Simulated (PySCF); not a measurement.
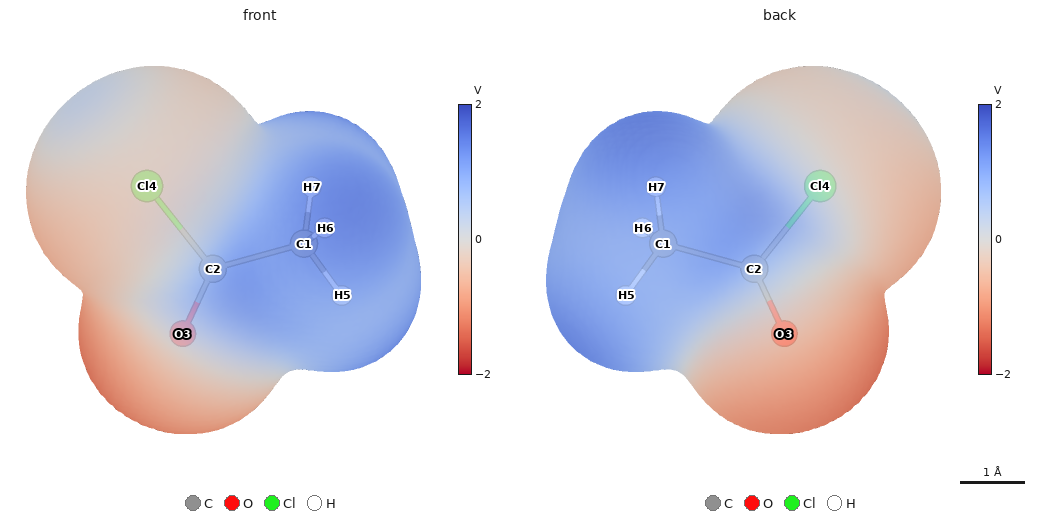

The picture shows: C2H3ClO (Acetyl Chloride). The molecular electrostatic potential painted on the density surface at 0.002 e/bohr³, seen from the front and from behind; the colour scale runs from red (negative) to blue (positive).

Geometry: PBE0-D3(BJ)/def2-TZVP.

These are results of PySCF, PBE0/pcSseg-2, SCF density, gas phase, non-relativistic, not measurements.

```xyz
7

C    -0.5890   -0.0975   -0.0143
C     0.8532    0.2291   -0.2032
O     1.3358    1.2900   -0.3820
Cl    1.8834   -1.2364   -0.1317
H    -1.1769    0.8172   -0.0637
H    -0.7258   -0.5905    0.9495
H    -0.9058   -0.7998   -0.7870
```

### Describe the electrostatic potential map.

The most negative region (about −1.3 V) lies over O3, the most positive (about +1.5 V) over H6 and H7. Cl4 shows a σ-hole: about +0.3 V at the tip opposite its bond, against about −0.3 V on its flanks. O3 is a likely acceptor of a hydrogen bond.

Timing: the PBE0/pcSseg-2 NMR shielding run behind this (7 atoms in its input) needed 8.1 s (wall time) on one thread of AMD EPYC 9R45, with a peak memory of 0.73 GiB. The host was shared, so the time is rough.
